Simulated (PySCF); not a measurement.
Excited-state calculation, with input and output: C7H8FN

C7H8FN, SMILES Cc1cc(N)cc(F)c1, computed with TDDFT B97-2/3-21G, vertical, gas phase, core orbitals frozen in the response (PySCF 2.14.0).

The geometry comes from this level: GFN2-xTB. It belongs to a series of runs on one base structure; here: B97-2/3-21G; 1 states.

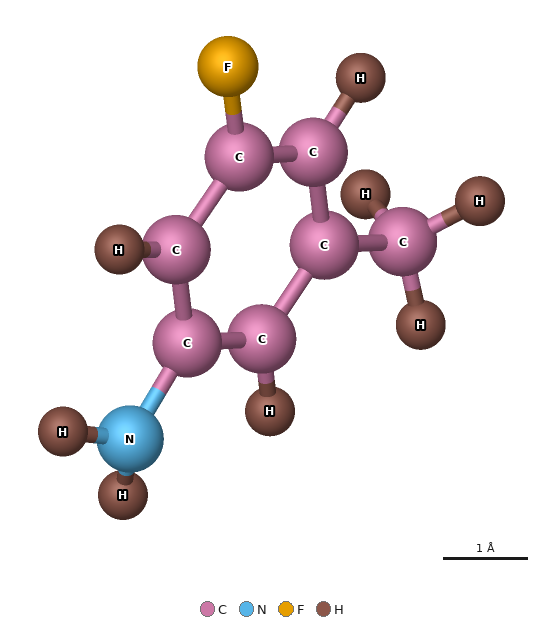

Fig. 1: The input geometry (ball-and-stick view, seen at a tilt). Bond lengths as drawn: C–C 1.38 to 1.50 Å, C–F 1.35 Å, C–H 1.08 to 1.09 Å, C–N 1.38 Å and H–N 1.01 Å.

**Results in brief**

- outcome: converged
- total energy: −423.684631 hartree
- HOMO: −5.44 eV
- LUMO: 0.47 eV
- dipole moment: 3.03 D
- mean polarisability: 69.21 a.u.
- lowest singlet excitation: 5.12 eV
- hardware: 1 CPU thread, shared host
- wall time: 8.9 s
- peak memory: 0.58 GiB

**Notes**

Settings chosen away from the usual ones: B97-2/3-21G; 1 states.

**Input**
```
{"job": {"kind": "uv", "xc": "B97-2", "basis": "3-21G", "nstates": 1, "ntriplets": 5, "tda": false}, "charge": 0, "multiplicity": 1}
C      2.519979    -0.104760     0.033266
C      1.043675     0.152677     0.030320
C      0.140894    -0.895887     0.064043
C     -1.237382    -0.672812     0.042918
N     -2.119281    -1.724122     0.151394
C     -1.709279     0.637755    -0.019426
C     -0.794607     1.669335    -0.052705
F     -1.258441     2.939629    -0.115959
C      0.569509     1.459140    -0.028937
H      2.920176     0.015201    -0.973628
H      2.740295    -1.114043     0.370987
H      3.031356     0.603206     0.681537
H      0.503140    -1.913002     0.111468
H     -1.766048    -2.638616    -0.076159
H     -3.068906    -1.549820    -0.132724
H     -2.766861     0.849173    -0.038775
H      1.244783     2.298975    -0.057531
```

The first line tells a small driver script what to run in PySCF; the rest is the geometry in Å.

Run as:
```bash
OMP_NUM_THREADS=1 python <driver script> task.json out
```

**Output**
```
coarse grid: 14712 points
cycle   1  E = -423.5825081702  dE =  1.407e+00  |g| = 5.522e-01  |ddm| = 4.664e+00
cycle   2  E = -423.5602222615  dE =  2.229e-02  |g| = 6.772e-01  |ddm| = 1.342e+00
cycle   3  E = -423.6458782776  dE = -8.566e-02  |g| = 8.322e-02  |ddm| = 7.653e-01
cycle   4  E = -423.6474981220  dE = -1.620e-03  |g| = 3.196e-02  |ddm| = 1.449e-01
cycle   5  E = -423.6477495955  dE = -2.515e-04  |g| = 1.122e-02  |ddm| = 4.963e-02
cycle   6  E = -423.6477828933  dE = -3.330e-05  |g| = 1.369e-03  |ddm| = 1.598e-02
cycle   7  E = -423.6477832275  dE = -3.342e-07  |g| = 7.338e-04  |ddm| = 2.713e-03
final grid: 144032 points
cycle   8  E = -423.6846244909  dE = -3.472e-05  |g| = 4.988e-03  |ddm| = 2.903e-02
cycle   9  E = -423.6846231693  dE =  1.322e-06  |g| = 5.890e-03  |ddm| = 1.255e-02
cycle  10  E = -423.6846304405  dE = -7.271e-06  |g| = 8.219e-04  |ddm| = 7.848e-03
cycle  11  E = -423.6846305618  dE = -1.213e-07  |g| = 1.106e-04  |ddm| = 1.098e-03
cycle  12  E = -423.6846305628  dE = -1.013e-09  |g| = 8.962e-05  |ddm| = 2.313e-04
cycle  13  E = -423.6846305649  dE = -2.141e-09  |g| = 1.175e-05  |ddm| = 1.248e-04
cycle  14  E = -423.6846305650  dE = -3.445e-11  |g| = 3.859e-06  |ddm| = 1.825e-05
```

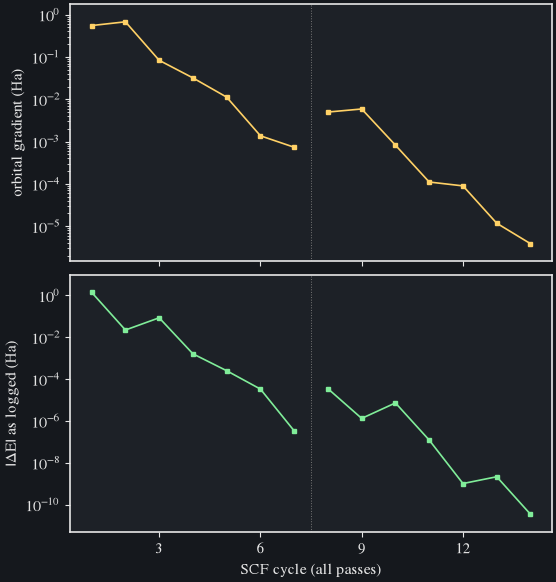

Fig. 2: Convergence of the self-consistent field: orbital gradient and size of the energy change against the SCF cycle. The dotted line marks the change from a coarse to the final integration grid. The first 7 cycles use a coarse grid, the final grid takes over at cycle 8, and the field converges after 14 cycles in all.

```
converged SCF energy = -423.6846305650

Static polarisability (au): isotropic 69.214, principal 26.659 83.538 97.445

Singlet excitations
state   eV       nm        f      main configurations
  1   5.1208    242.1   0.03361   H->L 0.78, H-1->L+1 0.13

Triplet excitations (Tamm-Dancoff, eV): 4.1394 4.4124 4.8593 5.6575 6.7888
```

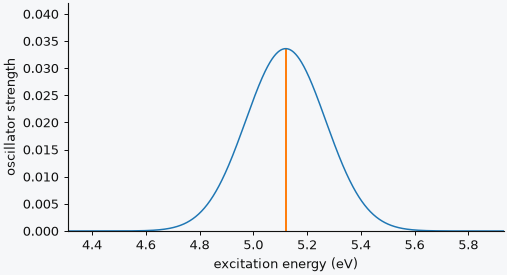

Fig. 3: Computed excitations as sticks (degenerate states added up, dark ones marked on the axis), with a Gaussian envelope of 0.35 eV full width at half maximum, scaled to the tallest. Of the 1 states the lowest lies at 5.12 eV (f = 0.034); the strongest line is at 5.12 eV, or 242 nm (f = 0.034).

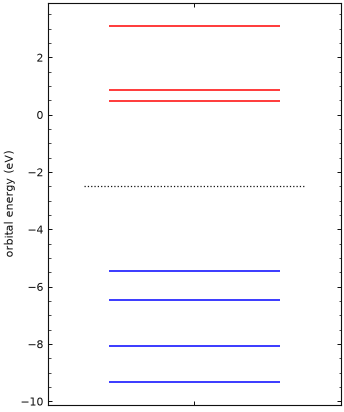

Fig. 4: Orbital energies near the frontier; the dotted line parts filled from empty levels, and levels within 0.02 eV of each other stand side by side. Highest filled −5.44 eV, lowest empty 0.47 eV, 5.91 eV apart.

Hardware: one thread of Arm Neoverse V2. The machine was shared with other jobs.
